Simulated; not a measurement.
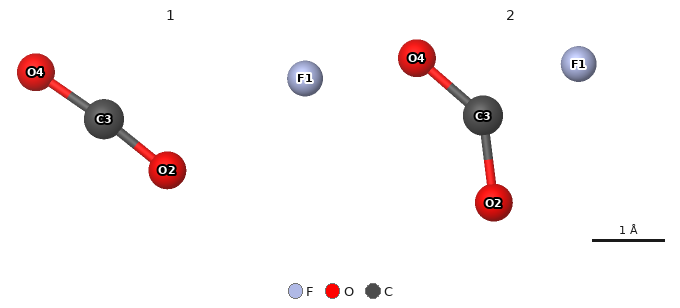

Two geometries of CO$_{2}$F (charge −1) (coarse preliminary run), drawn at one scale. One is the start of a relaxation, the other its converged end. A ball-and-stick model, seen face on.

Level of theory: RKS PBE-D4/def2-SVPD. Settings: force threshold 0.03 eV/Å; at most 250 steps.

Question: Which one is relaxed?

Answer: Structure 2 is the relaxed one. The energy falls by 1.517 eV in 10 accepted moves (11 points after the start). Largest force component: 1.9 eV/Å at the start, 0.0077 eV/Å at the end. The line search rejected the trial step at point 7 of the run, counted from 0. F1 moves most after the best rigid fit: 0.96 Å. Largest moves by element: F 0.96 Å, O 0.61 Å, C 0.55 Å. Some distances before and after: F1–C3 2.893 → 1.533 Å, O2–C3 1.143 → 1.230 Å, C3–O4 1.169 → 1.230 Å. Among the angles between lasting bonds that change: O2–C3–O4 173.8° → 137.9°. Cost: 12 s on 2 threads of Intel Xeon Platinum 8259CL @ 2.50GHz, on a shared host.

Limits of the set-up: the start holds two separate molecules, 2.3 Å apart at their closest, whose relative position is a soft coordinate.
